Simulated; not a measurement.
# CCSDT(Q)/STO-3G run of CSeO (carbonyl selenide)

What is the electronic atomisation energy of CSeO (carbonyl selenide) at CCSDT(Q)/STO-3G? 

Program for the calculation: unnamed code.

46 further runs of the same task are left out: 5 that didn't finish, 41 set aside as unsound or not needed.

**1. Starting point**

CSeO has 3 atoms, charge 0, and is taken as a singlet. SMILES: `O=C=[Se]`. Geometry: relaxed at PBE0-D4/def2-TZVP.

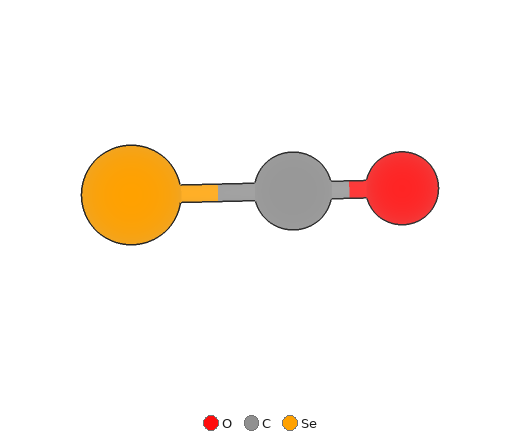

The structure, seen from a chosen angle (oxygen red, carbon grey, selenium orange).

**2. The energy at CCSDT(Q)/STO-3G**

Input file input.yaml:

```yaml
crystal:
  periodic: [false, false, false]
  atoms:
    - {symbol: O, position_ang: [-0.819960, 0.994920, -0.346520]}
    - {symbol: C, position_ang: [-0.114120, 0.138480, -0.048230]}
    - {symbol: Se, position_ang: [0.934090, -1.133390, 0.394750]}
basis:
  gaussian:
    orbitals: STO-3G
correlation:
  method: ccsdt_q
  frozen_orbitals: {C: 1, O: 1, Se: 9}
scf:
  omitted_lower_state_checks: [cluster_reference, increment]
accuracy: high
```

On the command line:

```console
$ dft run input.yaml --threads 1 --pin off --max-ram 3480MiB --events-out events.jsonl --progress --plain --runs-dir runs
```

Standard output:

```text
Warning: RAYON_NUM_THREADS=1 ignored (pool sized by the plan → 1); use --threads N
Functional definition: HF
  name "HF"
  exchange = exact_x
  correlation = 0
these checks for a lower state are left out or cut short: cluster_reference, increment
401 factors; integrals over basis functions are off by at most 1.9e-8 eV
mean field evaluation 1: about -67610.8438 eV, gradient 3.5e1 eV
mean field evaluation 2: about -67610.8870 eV, gradient 3.5e1 eV
mean field evaluation 4: about -67614.6340 eV, gradient 1.4e0 eV
mean field evaluation 8: about -67614.6463 eV, gradient 6.1e-2 eV
mean field -67614.64633515 eV, -2484.7924219634 hartree, gradient 3.0e-8 eV, S^2 0.000000; 0 other end points of the search recorded, 0 dependent functions left out
11 core orbitals not correlated: weight in the atoms' cores, before any rotation towards them, 1.000 or more for the frozen orbitals, at most 0.000 for the correlated occupied ones
reference -67614.64633515 eV, -2484.7924219634 hartree; 13, 13 occupied and 4, 4 virtual orbitals, 401 factors
second order -4.66349162 eV of doubles, -0.00000000 eV of singles
cycle   1  -4.22919544 eV  change    4.3e-1 eV  update   1.5e-1
cycle   2  -4.74270547 eV  change   -5.1e-1 eV  update   1.0e-1
cycle   3  -4.95637024 eV  change   -2.1e-1 eV  update   2.7e-2
cycle   4  -5.00577952 eV  change   -4.9e-2 eV  update   1.2e-2
cycle   5  -4.98234475 eV  change    2.3e-2 eV  update   4.7e-3
cycle   6  -4.98544921 eV  change   -3.1e-3 eV  update   1.5e-3
cycle   7  -4.98899134 eV  change   -3.5e-3 eV  update   6.7e-4
cycle   8  -4.98922803 eV  change   -2.4e-4 eV  update   1.5e-4
cycle   9  -4.98882088 eV  change    4.1e-4 eV  update   7.6e-5
cycle  10  -4.98886807 eV  change   -4.7e-5 eV  update   2.1e-5
cycle  11  -4.98887915 eV  change   -1.1e-5 eV  update   8.4e-6
cycle  12  -4.98886962 eV  change    9.5e-6 eV  update   4.0e-6
cycle  13  -4.98887203 eV  change   -2.4e-6 eV  update   1.2e-6
cycle  14  -4.98887233 eV  change   -2.9e-7 eV  update   4.8e-7
cycle  15  -4.98887196 eV  change    3.6e-7 eV  update   1.8e-7
cycle  16  -4.98887212 eV  change   -1.6e-7 eV  update   6.4e-8
cycle  17  -4.98887137 eV  change    7.5e-7 eV  update   1.3e-7
cycle  18  -4.98887126 eV  change    1.1e-7 eV  update   5.4e-8
cycle  19  -4.98887119 eV  change    6.6e-8 eV  update   2.9e-8
cycle  20  -4.98887116 eV  change    3.1e-8 eV  update   1.3e-8
cycle  21  -4.98887117 eV  change   -8.7e-9 eV  update   6.3e-9
cycle  22  -4.98887117 eV  change   -2.9e-9 eV  update   2.6e-9
cycle  23  -4.98887117 eV  change   -2.9e-9 eV  update   1.0e-9
cycle  24  -4.98887118 eV  change   -1.1e-9 eV  update  3.8e-10
perturbative correction -0.01272253 eV, -0.0004675445 hartree
Total energy: -67619.64792886 eV, -2484.9762271420 hartree
Checks for a lower state left out: cluster_reference, increment
```

It took 1.6 s on 1 thread of Arm Neoverse V1, shared host; peak memory 0.12 GiB.

**3. The C atom**

Input file molecule.yaml:

```yaml
crystal:
  periodic: [false, false, false]
  atoms:
    - {symbol: C, position_ang: [0.000000, 0.000000, 0.000000]}
basis:
  gaussian:
    orbitals: STO-3G
magnetization:
  spin_polarized: true
  initial_magnetization: 2
correlation:
  method: ccsdt_q
  frozen_orbitals: {C: 1}
accuracy: high
scf:
  omitted_lower_state_checks: [cluster_reference, increment]
```

Run the same way, it converges to -37.21862 Eh (log not shown).

**4. The O atom, same level**

Input file molecule.yaml:

```yaml
crystal:
  periodic: [false, false, false]
  atoms:
    - {symbol: O, position_ang: [0.000000, 0.000000, 0.000000]}
basis:
  gaussian: {orbitals: STO-3G}
total_charge: 0
magnetization: {spin_polarized: true, initial_magnetization: 2}
correlation: {method: ccsdt_q, frozen_orbitals: {O: 1}}
accuracy: high
scf: {omitted_lower_state_checks: [cluster_reference, increment]}
```

On the command line:

```console
$ dft run molecule.yaml --threads 1 --pin off --max-ram 3480MiB --events-out events.jsonl --progress --plain --runs-dir runs
```

Standard output:

```text
Warning: RAYON_NUM_THREADS=1 ignored (pool sized by the plan → 1); use --threads N
[... 4 set-up lines as earlier in the session ...]
these checks for a lower state are left out or cut short: cluster_reference, increment
15 factors; integrals over basis functions are off by at most 1.1e-9 eV
mean field evaluation 1: about -2008.3132 eV, gradient 1.7e-14 eV
mean field evaluation 2: about -2008.3132 eV, gradient 0.0e0 eV
mean field -2008.31323932 eV, -73.8041502613 hartree, gradient 0.0e0 eV, S^2 2.000000; 2 other end points of the search recorded, 0 dependent functions left out
1 core orbitals not correlated: weight in the atoms' cores, before any rotation towards them, 1.000 or more for the frozen orbitals, at most 0.000 for the correlated occupied ones
reference -2008.31323932 eV, -73.8041502613 hartree; 4, 2 occupied and 0, 2 virtual orbitals, 15 factors
second order 0.00000000 eV of doubles, 0.00000000 eV of singles
cycle   1  0.00000000 eV  change     0.0e0 eV  update    0.0e0
cycle   2  0.00000000 eV  change     0.0e0 eV  update    0.0e0
perturbative correction 0.00000000 eV, 0.0000000000 hartree
Total energy: -2008.31323932 eV, -73.8041502613 hartree
Checks for a lower state left out: cluster_reference, increment
```

Wall time 0.2 s (1 thread of Arm Neoverse V1, shared host).

**5. The Se atom, same level**

Input file input.yaml:

```yaml
crystal:
  periodic: [false, false, false]
  atoms:
    - {symbol: Se, position_ang: [0.000000, 0.000000, 0.000000]}
basis:
  gaussian: {orbitals: STO-3G}
magnetization: {spin_polarized: true, initial_magnetization: 2}
correlation: {method: ccsdt_q, frozen_orbitals: {Se: 9}}
accuracy: high
scf: {omitted_lower_state_checks: [cluster_reference, increment]}
```

On the command line:

```console
$ dft run input.yaml --threads 1 --pin off --max-ram 3480MiB --events-out events.jsonl --progress --plain --runs-dir runs
```

Standard output:

```text
Warning: RAYON_NUM_THREADS=1 ignored (pool sized by the plan → 1); use --threads N
[... 4 set-up lines as earlier in the session ...]
these checks for a lower state are left out or cut short: cluster_reference, increment
138 factors; integrals over basis functions are off by at most 4.8e-9 eV
mean field evaluation 1: about -64586.9540 eV, gradient 5.8e-1 eV
mean field evaluation 2: about -64586.9688 eV, gradient 5.8e-1 eV
mean field evaluation 4: about -64586.9693 eV, gradient 2.0e-6 eV
mean field evaluation 8: about -64586.9684 eV, gradient 7.3e-1 eV
mean field evaluation 16: about -64586.9693 eV, gradient 2.9e-4 eV
mean field -64586.96930127 eV, -2373.5273432013 hartree, gradient 5.8e-9 eV, S^2 2.000000; 3 other end points of the search recorded, 0 dependent functions left out
9 core orbitals not correlated: weight in the atoms' cores, before any rotation towards them, 1.000 or more for the frozen orbitals, at most 0.000 for the correlated occupied ones
reference -64586.96930127 eV, -2373.5273432013 hartree; 9, 7 occupied and 0, 2 virtual orbitals, 138 factors
second order -0.00029988 eV of doubles, 0.00000000 eV of singles
cycle   1  -0.00031619 eV  change   -1.6e-5 eV  update   9.5e-5
cycle   2  -0.00031713 eV  change   -9.4e-7 eV  update   5.2e-6
cycle   3  -0.00031713 eV  change   1.7e-12 eV  update   3.5e-8
cycle   4  -0.00031713 eV  change  -2.8e-11 eV  update  1.8e-10
cycle   5  -0.00031713 eV  change  -1.5e-12 eV  update  3.5e-11
perturbative correction 0.00000000 eV, 0.0000000000 hartree
Total energy: -64586.96961839 eV, -2373.5273548555 hartree
Checks for a lower state left out: cluster_reference, increment
```

Wall time 0.28 s (1 thread of Arm Neoverse V1, shared host).

**6. What came out**

At CCSDT(Q)/STO-3G, 11 core orbitals frozen:

| quantity | value |
| --- | --- |
| molecule: total energy | -2484.97623 Eh |
| molecule: correlation energy (11 core orbitals frozen) | -183.8 mEh |
| molecule: T1 diagnostic | 0.015 |
| C atom: total energy | -37.21862 Eh |
| C atom: correlation energy (1 core orbital frozen) | -20.2 mEh |
| C atom: ⟨S²⟩ of the reference determinant | 2.000 |
| C atom: T1 diagnostic | 0.000 |
| O atom: total energy | -73.80415 Eh |
| O atom: correlation energy (1 core orbital frozen) | 0.0 mEh |
| O atom: ⟨S²⟩ of the reference determinant | 2.000 |
| O atom: T1 diagnostic | 0.000 |
| Se atom: total energy | -2373.52735 Eh |
| Se atom: correlation energy (9 core orbitals frozen) | 0.0 mEh |
| Se atom: ⟨S²⟩ of the reference determinant | 2.000 |
| Se atom: T1 diagnostic | 0.000 |
| electronic atomisation energy | 11.595 eV |

**Reading.** Taking the molecule apart into free atoms costs 11.59 eV (267 kcal/mol), before zero-point energy and without spin-orbit coupling. In a minimal basis such a difference can be off by several eV, whatever the method.
